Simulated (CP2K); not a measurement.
# Near-edge X-ray absorption of water hexamer by TDDFT, part 2 of 2

Where do the core excitations of water hexamer lie (O K edge), and which settings decide that?

CP2K 2026.2; core excitations of water hexamer by linear-response TDDFT with core-valence separation.

So far. Step 2 (Relaxing the start structure): The optimisation converged. Bond lengths (Å): O–H 0.969 to 1.004.

## Step 4: GW2X correction, O K edge

Level of this step: core excitations by linear-response TDDFT with core-valence separation, all-electron GAPW, PBEh(45%), GW2X correction of the core level (CP2K).

Changed: GW2X switched on. The orbitals of the earlier run with this functional and basis are copied in, so most of the SCF is skipped.

run.inp

```
&GLOBAL
  PROJECT mol
  RUN_TYPE ENERGY
  PRINT_LEVEL LOW
  PREFERRED_DIAG_LIBRARY SCALAPACK
&END GLOBAL
&FORCE_EVAL
  &DFT
    BASIS_SET_FILE_NAME EMSL_BASIS_SETS
    POTENTIAL_FILE_NAME POTENTIAL
    AUTO_BASIS RI_XAS MEDIUM
    CHARGE 0
    &MGRID
      CUTOFF 300
      REL_CUTOFF 50
      NGRIDS 5
    &END MGRID
    &QS
      METHOD GAPW
    &END QS
    &POISSON
      PERIODIC NONE
      PSOLVER WAVELET
    &END POISSON
    &SCF
      SCF_GUESS RESTART
      EPS_SCF 1.0E-07
      MAX_SCF 60
    &END SCF
    &XC
      &XC_FUNCTIONAL
        &HYB_GGA_XC_PBEH
          _BETA 0.45
        &END HYB_GGA_XC_PBEH
      &END XC_FUNCTIONAL
      &HF
        FRACTION 0.45
        &MEMORY
          MAX_MEMORY 4800
        &END MEMORY
      &END HF
    &END XC
    &XAS_TDP
      &DONOR_STATES
        DEFINE_EXCITED BY_INDEX
        ATOM_LIST 1 2 3 4
        STATE_TYPES 1s 1s 1s 1s
        N_SEARCH 6
        LOCALIZE
      &END DONOR_STATES
      TAMM_DANCOFF T
      N_EXCITED 24
      GRID O 150 200
      &KERNEL
        RI_REGION 3
        &XC_FUNCTIONAL
          &HYB_GGA_XC_PBEH
            _BETA 0.45
          &END HYB_GGA_XC_PBEH
        &END XC_FUNCTIONAL
        &EXACT_EXCHANGE
          FRACTION 0.45
        &END EXACT_EXCHANGE
      &END KERNEL
      &GW2X
      &END GW2X
    &END XAS_TDP
    &LOCALIZE
    &END LOCALIZE
  &END DFT
  &SUBSYS
    &CELL
      ABC 15 15 15
      PERIODIC NONE
    &END CELL
    &TOPOLOGY
      &CENTER_COORDINATES
      &END CENTER_COORDINATES
    &END TOPOLOGY
    &COORD
      O     0.661891    0.963521    2.342792
      O    -1.872406   -1.842879   -0.177564
      O     2.278554    1.315842    0.182773
      O    -1.151394   -0.398414   -2.345173
      O     1.191738    0.954370   -2.254034
      O    -1.245616   -0.851684    2.254730
      H     0.325061    1.859775    2.498840
      H     1.249449    1.058334    1.534131
      H    -1.640251   -1.506975    0.736455
      H    -1.567384   -2.763788   -0.190642
      H     1.907279    1.188395   -0.736226
      H     3.081988    0.772870    0.205202
      H    -1.378729   -0.938063   -1.530704
      H    -1.921771    0.176978   -2.476450
      H     0.331002    0.444884   -2.313894
      H     1.541718    1.018961   -3.155151
      H    -1.284740   -1.277533    3.124224
      H    -0.506389   -0.174594    2.300691
    &END COORD
    &KIND O
      BASIS_SET aug-cc-pVDZ
      POTENTIAL ALL
    &END KIND
    &KIND H
      BASIS_SET aug-cc-pVDZ
      POTENTIAL ALL
    &END KIND
  &END SUBSYS
&END FORCE_EVAL
```

On the command line:

```bash
> OMP_NUM_THREADS=2 cp2k.psmp -i run.inp -o run.out
```

Numbers of over 12 decimals in the logs are rounded to 6 here.

What it wrote:

```text
 [... SCF ...]
 Total energy:                                              -458.237393
 [...]
  # Start of calculations for donor state of type 1s for atom   2 of kind O
    The following localized MO(s) have been associated with the donor state(s)
    based on the overlap with the components of a minimal STO basis:
                                             Spin   MO index     overlap(sum)
                                                1          3          0.99758
    The next best overlap for spin 1 is 0.00000 for MO with index    1
    Mulliken population analysis retricted to the associated MO(s) yields:
                                                  Spin  MO index     charge
                                                     1         3      0.998
    - GW2X correction for donor MO with spin  1 and MO index    3:
                             iteration                convergence (eV)
                                     1                       16.977901
                                     2                        3.700331
                                     3                        0.067753
                                     4                        0.000020
      Final GW2X shift for this donor MO (eV):   5.760106
    Calculations done:
    First singlet XAS excitation energy (eV):                535.699827
    Ionization potentials for XPS (GW2X):                    538.652658
  # Start of calculations for donor state of type 1s for atom   3 of kind O
    The following localized MO(s) have been associated with the donor state(s)
    based on the overlap with the components of a minimal STO basis:
                                             Spin   MO index     overlap(sum)
                                                1          2          0.99760
    The next best overlap for spin 1 is 0.00000 for MO with index    1
    Mulliken population analysis retricted to the associated MO(s) yields:
                                                  Spin  MO index     charge
                                                     1         2      0.998
    - GW2X correction for donor MO with spin  1 and MO index    2:
                             iteration                convergence (eV)
[...]
Final GW2X shift for this donor MO (eV):   5.767855
    Calculations done:
    First singlet XAS excitation energy (eV):                535.730346
    Ionization potentials for XPS (GW2X):                    538.700302
  # Computing the RI 3-center Exchange integrals for batch    2(/   2) of 2 atoms of kind: O
  # Start of calculations for donor state of type 1s for atom   1 of kind O
    The following localized MO(s) have been associated with the donor state(s)
    based on the overlap with the components of a minimal STO basis:
                                             Spin   MO index     overlap(sum)
                                                1          1          0.99754
    The next best overlap for spin 1 is 0.00000 for MO with index    1
    Mulliken population analysis retricted to the associated MO(s) yields:
                                                  Spin  MO index     charge
                                                     1         1      0.998
    - GW2X correction for donor MO with spin  1 and MO index    1:
                             iteration                convergence (eV)
[...]
Final GW2X shift for this donor MO (eV):   5.761337
    Calculations done:
    First singlet XAS excitation energy (eV):                535.832142
    Ionization potentials for XPS (GW2X):                    538.771432
  # Start of calculations for donor state of type 1s for atom   4 of kind O
    The following localized MO(s) have been associated with the donor state(s)
    based on the overlap with the components of a minimal STO basis:
                                             Spin   MO index     overlap(sum)
                                                1          5          0.99755
    The next best overlap for spin 1 is 0.00000 for MO with index    1
    Mulliken population analysis retricted to the associated MO(s) yields:
                                                  Spin  MO index     charge
                                                     1         5      0.998
    - GW2X correction for donor MO with spin  1 and MO index    5:
                             iteration                convergence (eV)
[...]
3                        0.067943
                                     4                        0.000020
      Final GW2X shift for this donor MO (eV):   5.749699
    Calculations done:
    First singlet XAS excitation energy (eV):                535.736719
    Ionization potentials for XPS (GW2X):                    538.627410
  !===========================================================================!
  !     End of TDDFPT driven X-rays absorption spectroscopy calculations      !
  !===========================================================================!
 ENERGY| Total FORCE_EVAL ( QS ) energy [hartree]           -456.271247
```

Run time: 51 s. Hardware: 2 threads of Arm Neoverse V1, shared host; peak memory 3.2 GiB; 94 s of CPU time.

The closing ENERGY line (-456.271 Ha) differs from the SCF total energy (-458.237 Ha); it is printed after the GW2X step and isn't used here.

Against PBEh(45%) in aug-cc-pVDZ, the leading lines move by +5.76 eV (O1, to 535.83), +5.76 eV (O2, to 535.70), +5.77 eV (O3, to 535.73) and +5.75 eV (O4, to 535.74).

| atom | GW2X shift (eV) | core ionisation energy (eV) | leading line (eV) | term value (eV) |
| --- | --- | --- | --- | --- |
| O1 | 5.76 | 538.77 | 535.83 | 2.94 |
| O2 | 5.76 | 538.65 | 535.70 | 2.95 |
| O3 | 5.77 | 538.70 | 535.73 | 2.97 |
| O4 | 5.75 | 538.63 | 535.74 | 2.89 |

## Step 5: Another functional, O K edge

Changed: functional from PBEh(45%) to PBE0.

run.inp

```
&GLOBAL
  PROJECT mol
  RUN_TYPE ENERGY
  PRINT_LEVEL LOW
  PREFERRED_DIAG_LIBRARY SCALAPACK
&END GLOBAL
&FORCE_EVAL
  &DFT
    BASIS_SET_FILE_NAME EMSL_BASIS_SETS
    POTENTIAL_FILE_NAME POTENTIAL
    AUTO_BASIS RI_XAS MEDIUM
    CHARGE 0
    &MGRID
      CUTOFF 300
      REL_CUTOFF 50
      NGRIDS 5
    &END MGRID
    &QS
      METHOD GAPW
    &END QS
    &POISSON
      PERIODIC NONE
      PSOLVER WAVELET
    &END POISSON
    &SCF
      SCF_GUESS ATOMIC
      EPS_SCF 1.0E-07
      MAX_SCF 60
    &END SCF
    &XC
      &XC_FUNCTIONAL
        &HYB_GGA_XC_PBEH
        &END HYB_GGA_XC_PBEH
      &END XC_FUNCTIONAL
      &HF
        FRACTION 0.25
        &MEMORY
          MAX_MEMORY 4800
        &END MEMORY
      &END HF
    &END XC
    &XAS_TDP
      &DONOR_STATES
        DEFINE_EXCITED BY_INDEX
        ATOM_LIST 1 2 3 4
        STATE_TYPES 1s 1s 1s 1s
        N_SEARCH 6
        LOCALIZE
      &END DONOR_STATES
      TAMM_DANCOFF T
      N_EXCITED 24
      GRID O 150 200
      &KERNEL
        RI_REGION 3
        &XC_FUNCTIONAL
          &HYB_GGA_XC_PBEH
          &END HYB_GGA_XC_PBEH
        &END XC_FUNCTIONAL
        &EXACT_EXCHANGE
          FRACTION 0.25
        &END EXACT_EXCHANGE
      &END KERNEL
    &END XAS_TDP
    &LOCALIZE
    &END LOCALIZE
  &END DFT
  &SUBSYS
    &CELL
      ABC 15 15 15
      PERIODIC NONE
    &END CELL
    &TOPOLOGY
      &CENTER_COORDINATES
      &END CENTER_COORDINATES
    &END TOPOLOGY
    &COORD
      O     0.661891    0.963521    2.342792
      O    -1.872406   -1.842879   -0.177564
      O     2.278554    1.315842    0.182773
      O    -1.151394   -0.398414   -2.345173
      O     1.191738    0.954370   -2.254034
      O    -1.245616   -0.851684    2.254730
      H     0.325061    1.859775    2.498840
      H     1.249449    1.058334    1.534131
      H    -1.640251   -1.506975    0.736455
      H    -1.567384   -2.763788   -0.190642
      H     1.907279    1.188395   -0.736226
      H     3.081988    0.772870    0.205202
      H    -1.378729   -0.938063   -1.530704
      H    -1.921771    0.176978   -2.476450
      H     0.331002    0.444884   -2.313894
      H     1.541718    1.018961   -3.155151
      H    -1.284740   -1.277533    3.124224
      H    -0.506389   -0.174594    2.300691
    &END COORD
    &KIND O
      BASIS_SET aug-cc-pVDZ
      POTENTIAL ALL
    &END KIND
    &KIND H
      BASIS_SET aug-cc-pVDZ
      POTENTIAL ALL
    &END KIND
  &END SUBSYS
&END FORCE_EVAL
```

What it wrote:

```text
 [... SCF ...]
 Total energy:                                              -458.230550
 [...]
  # Start of calculations for donor state of type 1s for atom   2 of kind O
    The following localized MO(s) have been associated with the donor state(s)
    based on the overlap with the components of a minimal STO basis:
                                             Spin   MO index     overlap(sum)
                                                1          3          0.99718
[...]
Mulliken population analysis retricted to the associated MO(s) yields:
                                                  Spin  MO index     charge
                                                     1         5      0.997
    Calculations done:
    First singlet XAS excitation energy (eV):                521.311495
  !===========================================================================!
  !     End of TDDFPT driven X-rays absorption spectroscopy calculations      !
  !===========================================================================!
 ENERGY| Total FORCE_EVAL ( QS ) energy [hartree]           -458.230550
```

Run time: 2.2 min. Hardware: 2 threads; peak memory 3 GiB; 3.9 min of CPU time.

Against PBEh(45%) in aug-cc-pVDZ, the leading lines move by -8.66 eV (O1, to 521.41), -8.64 eV (O2, to 521.30), -8.64 eV (O3, to 521.32) and -8.68 eV (O4, to 521.31); the strength of O1's goes from 0.0138 to 0.0044, so the two may not be the same state. The next line of O1 over the strength cut lies 0.83 eV higher, against 1.49.

## Step 6: Another basis, O K edge

Changed: basis from aug-cc-pVDZ to 6-31G*.

run.inp

```
&GLOBAL
  PROJECT mol
  RUN_TYPE ENERGY
  PRINT_LEVEL LOW
  PREFERRED_DIAG_LIBRARY SCALAPACK
&END GLOBAL
&FORCE_EVAL
  &DFT
    BASIS_SET_FILE_NAME EMSL_BASIS_SETS
    POTENTIAL_FILE_NAME POTENTIAL
    AUTO_BASIS RI_XAS MEDIUM
    CHARGE 0
    &MGRID
      CUTOFF 300
      REL_CUTOFF 50
      NGRIDS 5
    &END MGRID
    &QS
      METHOD GAPW
    &END QS
    &POISSON
      PERIODIC NONE
      PSOLVER WAVELET
    &END POISSON
    &SCF
      SCF_GUESS ATOMIC
      EPS_SCF 1.0E-07
      MAX_SCF 60
    &END SCF
    &XC
      &XC_FUNCTIONAL
        &HYB_GGA_XC_PBEH
          _BETA 0.45
        &END HYB_GGA_XC_PBEH
      &END XC_FUNCTIONAL
      &HF
        FRACTION 0.45
        &MEMORY
          MAX_MEMORY 4800
        &END MEMORY
      &END HF
    &END XC
    &XAS_TDP
      &DONOR_STATES
        DEFINE_EXCITED BY_INDEX
        ATOM_LIST 1 2 3 4
        STATE_TYPES 1s 1s 1s 1s
        N_SEARCH 6
        LOCALIZE
      &END DONOR_STATES
      TAMM_DANCOFF T
      N_EXCITED 24
      GRID O 150 200
      &KERNEL
        RI_REGION 3
        &XC_FUNCTIONAL
          &HYB_GGA_XC_PBEH
            _BETA 0.45
          &END HYB_GGA_XC_PBEH
        &END XC_FUNCTIONAL
        &EXACT_EXCHANGE
          FRACTION 0.45
        &END EXACT_EXCHANGE
      &END KERNEL
    &END XAS_TDP
    &LOCALIZE
    &END LOCALIZE
  &END DFT
  &SUBSYS
    &CELL
      ABC 15 15 15
      PERIODIC NONE
    &END CELL
    &TOPOLOGY
      &CENTER_COORDINATES
      &END CENTER_COORDINATES
    &END TOPOLOGY
    &COORD
      O     0.661891    0.963521    2.342792
      O    -1.872406   -1.842879   -0.177564
      O     2.278554    1.315842    0.182773
      O    -1.151394   -0.398414   -2.345173
      O     1.191738    0.954370   -2.254034
      O    -1.245616   -0.851684    2.254730
      H     0.325061    1.859775    2.498840
      H     1.249449    1.058334    1.534131
      H    -1.640251   -1.506975    0.736455
      H    -1.567384   -2.763788   -0.190642
      H     1.907279    1.188395   -0.736226
      H     3.081988    0.772870    0.205202
      H    -1.378729   -0.938063   -1.530704
      H    -1.921771    0.176978   -2.476450
      H     0.331002    0.444884   -2.313894
      H     1.541718    1.018961   -3.155151
      H    -1.284740   -1.277533    3.124224
      H    -0.506389   -0.174594    2.300691
    &END COORD
    &KIND O
      BASIS_SET 6-31G*
      POTENTIAL ALL
    &END KIND
    &KIND H
      BASIS_SET 6-31G*
      POTENTIAL ALL
    &END KIND
  &END SUBSYS
&END FORCE_EVAL
```

What it wrote:

```text
 [... SCF ...]
 Total energy:                                              -458.057955
 [...]
  # Start of calculations for donor state of type 1s for atom   2 of kind O
    The following localized MO(s) have been associated with the donor state(s)
    based on the overlap with the components of a minimal STO basis:
                                             Spin   MO index     overlap(sum)
                                                1          3          0.99899
[...]
Mulliken population analysis retricted to the associated MO(s) yields:
                                                  Spin  MO index     charge
                                                     1         4      0.999
    Calculations done:
    First singlet XAS excitation energy (eV):                530.552577
  !===========================================================================!
  !     End of TDDFPT driven X-rays absorption spectroscopy calculations      !
  !===========================================================================!
 ENERGY| Total FORCE_EVAL ( QS ) energy [hartree]           -458.057955
```

Wall time 55 s (2 threads); peak memory 1.8 GiB.

Against PBEh(45%) in aug-cc-pVDZ, the leading lines move by +0.56 eV (O1, to 530.63), +0.56 eV (O2, to 530.50), +0.56 eV (O3, to 530.52) and +0.56 eV (O4, to 530.55); the strength of O1's goes from 0.0138 to 0.0248. The next line of O1 over the strength cut lies 2.42 eV higher, against 1.49.

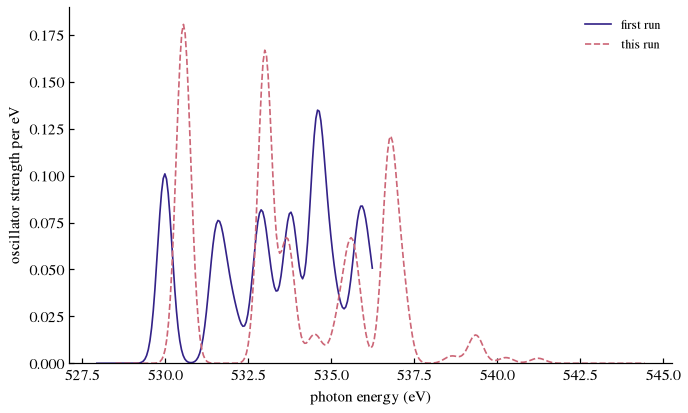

This run beside the first.

## Step 7: The O K edge level by level

| level | exact exchange (%) | O1 (eV) | O2 (eV) | O3 (eV) | O4 (eV) |
| --- | --- | --- | --- | --- | --- |
| PBE0 | 25 | 521.41 | 521.30 | 521.32 | 521.31 |
| PBEh(45%) | 45 | 530.07 | 529.94 | 529.96 | 529.99 |
| PBEh(45%) + GW2X | 45 | 535.83 | 535.70 | 535.73 | 535.74 |

Leading lines.

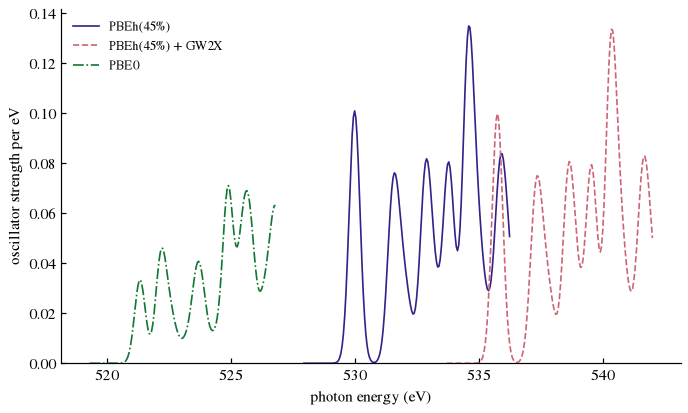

The spectrum at each level.

## Step 8: Summary of results

* O 1s ionisation energy, PBEh(45%) + GW2X: O1 538.77, O2 538.65, O3 538.70 and O4 538.63 eV
* O K edge, leading lines, PBEh(45%) + GW2X: O1 535.83 eV, O2 535.70 eV, O3 535.73 eV and O4 535.74 eV

In words: At the O K edge the leading line of O1 moves from 521.4 eV (PBE0) to 530.1 eV (PBEh(45%)); with GW2X it lies at 535.8 eV (PBEh(45%)). At PBEh(45%) + GW2X the leading lines run from O2 (bonded to 2 H, gives 1 H bond, takes 1) to O1 (bonded to 2 H, gives 1 H bond, takes 1) over 0.13 eV. Lines are vertical, at one geometry, with no vibrational structure. GW2X ionisation energies and lines can be off by 1 to 2 eV either way, and a good line position may hide errors that cancel. These values hold no scalar relativity, about 0.4 eV for O 1s. Rydberg lines, and the discretised continuum above threshold, depend on the basis and the box. This is one low-energy arrangement of the cluster, relaxed without a dispersion correction; others exist.

[Banner, clock and machine lines of the logs are left out without a mark of their own.]

[Logs are printed without paths, hosts, clocks, repeated set-up lines and the standing remarks that a program may print on its own settings, such as how far it seeks lower states.]

[Hosts, paths, dates, database ids (printed as entryN), source tags and the programs' standing remarks are cut or masked in the printed files.]
